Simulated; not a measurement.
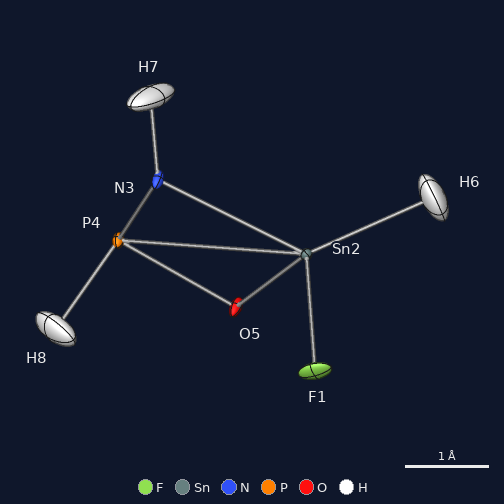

Displacement ellipsoids at the 50 % level, from the internal vibrations of the free molecule (harmonic, no overall translation or rotation; no half-axis is drawn under 0.075 Å). Vibrations computed with RKS PBE0-D4/def2-TZVP, core potentials on Sn. Temperature: 298 K.

Question. Which atom has the largest mean-square displacement?

Answer. H7, with U_eq = 0.0330 Å².

Question. Does H7 move more along its bond or across it?

Answer. Across it: the root-mean-square amplitude is 0.099 Å along the bond and up to 0.271 Å across, since bending and torsion are softer than stretching.

List U_eq and the three principal root-mean-square amplitudes for each kind of atom.

```tsv
atom	U_eq (Å²)	rms amplitudes (Å)
F1	0.0097	0.037, 0.089, 0.141
Sn2	0.00038	0.012, 0.018, 0.026
N3	0.0042	0.044, 0.047, 0.092
P4	0.0026	0.022, 0.036, 0.077
O5	0.0044	0.040, 0.044, 0.098
H6	0.0310	0.094, 0.199, 0.211
H7	0.0330	0.086, 0.134, 0.271
H8	0.0292	0.095, 0.148, 0.239
```

The PBE0-D4/def2-TZVP vibrational analysis behind this (8 atoms in its input) took 2.4 min of wall time on 4 threads (processor not recorded). The program was a development build.
